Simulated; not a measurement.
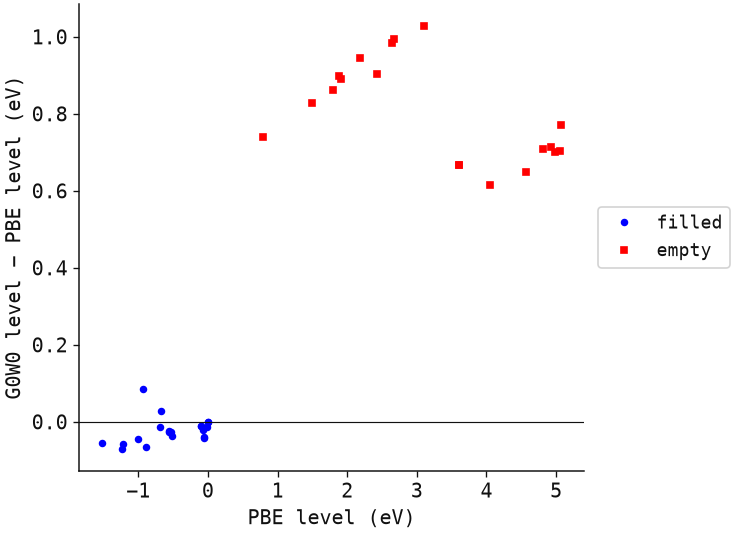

Change of each level from PBE to G0W0 against its PBE energy, both sets counted from their own valence top.

System: NaTlS₂, space group P-4m2 (No. 115), 4 atoms in the cell, relaxed with r2SCAN; a = 4.104 Å, c = 6.639 Å (tetragonal axes). Starting point: PBE, built-in PAW set, no spin polarisation, no spin-orbit coupling, 4×4×2 k mesh, 420 eV cutoff, fixed occupations. Many-body step: G0W0 with empty bands 333, screening cutoff 120 eV and frequency treatment contour deformation.

What does G0W0 do to the gap?

Over the k points that were corrected, the smallest gap goes from 0.80 eV in PBE (direct at Γ) to 1.54 eV in G0W0 (direct at Γ), a change of +0.74 eV (+93 %).

Is the valence band stretched or squeezed?

Down to 1.5 eV under the top, the filled levels keep their spacing within a few percent.

What are the quasiparticle weights at the band edges?

The quasiparticle weight (renormalisation factor) lies between 0.64 and 0.72 for the top filled and first empty levels.

```
k point  PBE direct gap (eV)  G0W0 direct gap (eV)
      Γ                 0.80                  1.54
      R                 1.56                  2.43
      Z                 1.99                  2.90
```

The k mesh is coarse (spacing up to 0.47 Å⁻¹), so the values aren't converged. The GW screening of so narrow a gap isn't settled on this k mesh. Spin-orbit coupling is left out, which matters for Tl. The cell was built by a generator and needn't be a form met in nature. Bands, cutoffs and mesh are finite, so these values aren't at the basis limit.

Time and hardware: the run behind this (4 atoms in its input) took 2.6 min of wall time on 2 threads of Intel Xeon Platinum 8375C (Ice Lake), with a peak memory of 1.1 GiB. The command was `dft run input.yaml --threads 2 --pin off --max-ram 2211MiB --backend cpu --events-out ev --progress --plain --runs-dir out`. The host was shared, so the time is rough. The program was a development build.
